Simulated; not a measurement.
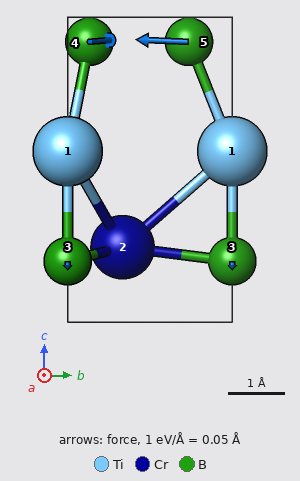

Starting geometry of crystalline TiCrB$_{4}$ (a generated structure, set up in P3m1) (coarse preliminary run) with the computed forces as blue arrows. Style: ball-and-stick. Shown: the cell of the calculation, along the a axis.

Computed with DFT PBE, scalar-relativistic, plane waves, PAW. Set-up: plane-wave cutoff 420 eV; k-point mesh 6 × 6 × 4; occupations gaussian; smearing width 0.1 eV; collinear spin; cell and atoms relaxed; force threshold 0.04 eV/Å; at most 70 steps.

**Is this structure relaxed? If not, where do the atoms go?**

It isn't relaxed: the largest force vector, on B atoms, is 19.41 eV/Å. The atoms end up moving mostly along the starting forces (cosine between the two patterns 0.96). Over 7 accepted moves (9 points after the start) the energy falls by 6.165 eV per cell of the calculation. The largest force component goes from 19 to 0.0048 eV/Å. The pressure goes from 59.33 to −0.04 GPa. At 2 points the geometry stayed and the basis and grid were re-selected for the new cell (energy shift of 17.4 meV per cell of the calculation at most each time). The largest moves relative to the cell, 0.22 Å, are those of B atoms. By element the largest moves are B 0.22 Å, Cr 0.03 Å, Ti 0.03 Å. The drawn cell changes as follows: a = b 3.415 → 3.488 Å (+2.1 %), c 5.476 → 5.907 Å (+7.9 %); the volume changes by +12.5 %. Some distances before and after: B–B 1.348 → 1.757 Å, B–B 2.067 → 1.731 Å, B–Ti 1.974 → 2.303 Å, B–Ti 2.115 → 2.351 Å. Bond angles that change, for instance: Ti–B–B 131.5° → 120.1°, Ti–B–Cr 167.8° → 178.2°, B–B–B 67.0° → 60.7°. The space group stays P3m1 (No. 156). The program noted that the starting moments weren't kept. The run may lie on a higher electronic state than the lowest, so the end point isn't shown to be the ground-state structure. Cost: 110 s on 1 thread of Intel(R) Xeon(R) Processor @ 2.70GHz, on a shared host, peak memory 0.45 GiB.
